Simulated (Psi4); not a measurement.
**C3H5 (SMILES [CH2]C=C): UHF/def2-SVP (Cholesky decomposition, cholesky tolerance 1e-05, sweep point 7)**

Aim: the vertical electron affinity of C3H5 at UHF/def2-SVP (Cholesky decomposition, cholesky tolerance 1e-05, sweep point 7), from 2 runs. 

Program for the calculation: Psi4 1.11.

2 further runs of the same task are left out: 2 set aside as unsound or not needed.

## 1. The system as given

The species is C3H5 (8 atoms), meant as a doublet with charge 0. As SMILES, `[CH2]C=C`. Geometry: relaxed at PBE0-D4/def2-TZVP.

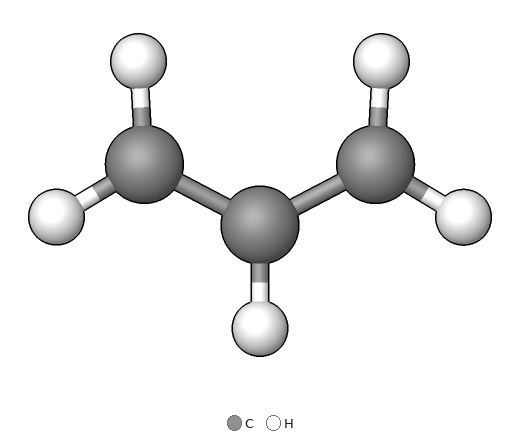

Viewed from a chosen angle; carbon grey, hydrogen white.

## 2. The energy at UHF/def2-SVP (Cholesky decomposition, cholesky tolerance 1e-05, sweep point 7)

job.py

```python
import psi4

psi4.set_memory('1600 MB')
psi4.set_num_threads(1)
psi4.core.set_output_file('run.log', False)

mol = psi4.geometry("""
0 2
C     -0.457100     0.959200    -0.623300
C      0.342900     0.233000     0.231900
C      0.220600    -1.119900     0.463300
H     -1.255800     0.480900    -1.179400
H     -0.314100     2.022300    -0.765500
H      1.128300     0.766400     0.762900
H     -0.544000    -1.703500    -0.037600
H      0.879200    -1.638400     1.147600
symmetry c1
""")

options = {'reference': 'uhf', 'puream': True, 'scf_type': 'cd', 'cholesky_tolerance': 1e-05, 'maxiter': 150}
psi4.set_options(options)

e = psi4.energy('hf/def2-SVP')
print(f'total energy {e:.8f} hartree = {e * 27.211386:.5f} eV')
```

Launch:

```bash
$ python job.py
```

run.log, cut to the lines that bear on the results:

```text
[...]
  Running in c1 symmetry.
[...]
  Nuclear repulsion =   65.147597173527217
[...]
  Multiplicity = 2
[...]
  Nalpha       = 12
  Nbeta        = 11
[...]
    Number of basis functions: 67
[...]
   @UHF iter   1:  -116.29864158204660   -7.20681e-01   4.65690e-03 DIIS/ADIIS
[...]
   @UHF iter  10:  -116.38573850953858   -1.85841e-08   4.58510e-07 DIIS
[...]
   @S^2 Observed:                9.538650691E-01
[...]
    Orbital Energies [Eh]
    ---------------------
    Alpha Occupied:
       1A    -11.237212     2A    -11.237178     3A    -11.223307
       4A     -1.065694     5A     -0.933376     6A     -0.750801
       7A     -0.654076     8A     -0.604055     9A     -0.543042
      10A     -0.508380    11A     -0.463291    12A     -0.336791
    Alpha Virtual:
      13A      0.199347    14A      0.212155    15A      0.217223
      16A      0.233998    17A      0.282880    18A      0.285383
      19A      0.443165    20A      0.517175    21A      0.566687
      22A      0.587875    23A      0.608156    24A      0.654895
      25A      0.665058    26A      0.727953    27A      0.759174
[...]
  @UHF Final Energy:  -116.38573850953858
   => Energetics <=
    Nuclear Repulsion Energy =             65.1475971735272168
    One-Electron Energy =                -284.4933505854779696
    Two-Electron Energy =                 102.9600149024121549
    Total Energy =                       -116.3857385095385837
  UHF NO Occupations:
  HONO-2 :   10  A 1.9977681
  HONO-1 :   11  A 1.9006079
[...]
 Multipole Moments:
 ------------------------------------------------------------------------------------
     Multipole            Electronic (a.u.)      Nuclear  (a.u.)        Total (a.u.)
 ------------------------------------------------------------------------------------
 L = 1.  Multiply by 2.5417464519 to convert [e a0] to [Debye]
 Dipole X            :          0.2424599           -0.2333307            0.0091292
 Dipole Y            :          0.1647770           -0.1585508            0.0062261
 Dipole Z            :          0.1639547           -0.1577559            0.0061988
 Magnitude           :                                                    0.0126702
[...]
```

The script printed:

```text
total energy -116.38573851 hartree = -3167.01726 eV
```

Wall time 1.8 s (1 thread of AMD EPYC 9R45 (Zen 5), shared host); peak memory 0.2 GiB.

## 3. The singlet anion at the same level

c3h5.py

```python
import psi4

psi4.set_memory('1600 MB')
psi4.set_num_threads(1)
psi4.set_output_file('output.dat', False)

geom = psi4.geometry("""
-1 1
C     -0.457100     0.959200    -0.623300
C      0.342900     0.233000     0.231900
C      0.220600    -1.119900     0.463300
H     -1.255800     0.480900    -1.179400
H     -0.314100     2.022300    -0.765500
H      1.128300     0.766400     0.762900
H     -0.544000    -1.703500    -0.037600
H      0.879200    -1.638400     1.147600
symmetry c1
""")

psi4.set_options(dict(basis='def2-SVP', puream=True, scf_type='cd', cholesky_tolerance=1e-05))

result = psi4.energy("scf")
print(f'total energy {result:.8f} hartree = {result * 27.211386:.5f} eV')
for k, v in sorted(psi4.core.scalar_variables().items()):
    print(f'{k:45s} {v:18.10f}')
```

Launch:

```bash
$ python c3h5.py
```

output.dat, cut to the lines that bear on the results:

```text
[...]
  Running in c1 symmetry.
[...]
  Nuclear repulsion =   65.147597173527217
[...]
  Multiplicity = 1
[...]
  Nalpha       = 12
  Nbeta        = 12
[...]
    Number of basis functions: 67
[...]
   @RHF iter   1:  -116.15027877407729   -5.72319e-01   7.68509e-03 ADIIS/DIIS
[...]
   @RHF iter   8:  -116.32093093402054   -4.40767e-08   4.07326e-07 DIIS
[...]
    Orbital Energies [Eh]
    ---------------------
    Doubly Occupied:
       1A    -11.009898     2A    -10.941553     3A    -10.941522
       4A     -0.799153     5A     -0.639534     6A     -0.501506
       7A     -0.393574     8A     -0.338415     9A     -0.277048
      10A     -0.262647    11A     -0.184079    12A      0.006570
[...]
  @RHF Final Energy:  -116.32093093402054
   => Energetics <=
    Nuclear Repulsion Energy =             65.1475971735272168
    One-Electron Energy =                -290.3723302706285381
    Two-Electron Energy =                 108.9038021630807691
    Total Energy =                       -116.3209309340205380
[...]
 Multipole Moments:
 ------------------------------------------------------------------------------------
     Multipole            Electronic (a.u.)      Nuclear  (a.u.)        Total (a.u.)
 ------------------------------------------------------------------------------------
 L = 1.  Multiply by 2.5417464519 to convert [e a0] to [Debye]
 Dipole X            :          0.5275701           -0.2333307            0.2942394
 Dipole Y            :          0.3586181           -0.1585508            0.2000672
 Dipole Z            :          0.3568113           -0.1577559            0.1990554
 Magnitude           :                                                    0.4077092
[...]
```

The script printed:

```text
total energy -116.32093093 hartree = -3165.25375 eV
CURRENT ENERGY                                   -116.3209309340
CURRENT REFERENCE ENERGY                         -116.3209309340
DD SOLVATION ENERGY                                 0.0000000000
HF KINETIC ENERGY                                 115.8213238703
HF POTENTIAL ENERGY                              -232.1422548043
HF TOTAL ENERGY                                  -116.3209309340
HF VIRIAL RATIO                                     2.0043136017
NUCLEAR REPULSION ENERGY                           65.1475971735
ONE-ELECTRON ENERGY                              -290.3723302706
PCM POLARIZATION ENERGY                             0.0000000000
PE ENERGY                                           0.0000000000
SCF ITERATION ENERGY                             -116.3209309340
SCF ITERATIONS                                      8.0000000000
SCF TOTAL ENERGY                                 -116.3209309340
TWO-ELECTRON ENERGY                               108.9038021631
```

Wall time 2 s (1 thread of AMD EPYC 9R45 (Zen 5), shared host); peak memory 0.2 GiB.

## 4. What came out

At UHF/def2-SVP (Cholesky decomposition, cholesky tolerance 1e-05, sweep point 7):

```
                                                            quantity          value
                                          doublet C3H5: total energy  -116.38574 Eh
                                         doublet C3H5: dipole moment         0.03 D
                    doublet C3H5: HOMO energy (highest over α and β)       -9.16 eV
                     doublet C3H5: LUMO energy (lowest over α and β)        3.10 eV
                                                  doublet C3H5: ⟨S²⟩          0.954
                                         singlet anion: total energy  -116.32093 Eh
                                          singlet anion: HOMO energy        0.18 eV
                                          singlet anion: LUMO energy       10.70 eV
singlet anion: HOMO–LUMO gap (to an unbound level, set by the basis)       10.52 eV
                   vertical electron affinity (to the singlet anion)      -1.764 eV
```

The anion lies 1.76 eV (170 kJ/mol) above the neutral: the electron isn't bound at this level, and such a value depends on the basis. Without diffuse functions anions come out too high. Hartree–Fock misses the correlation that binds many anions. ⟨S²⟩ (doublet C3H5) is 0.95 where a pure doublet has 0.75: the reference is spin-contaminated. The HOMO (singlet anion) lies at positive energy, 0.18 eV: the electron is unbound at this level or held by a compact basis; values depend on the basis.
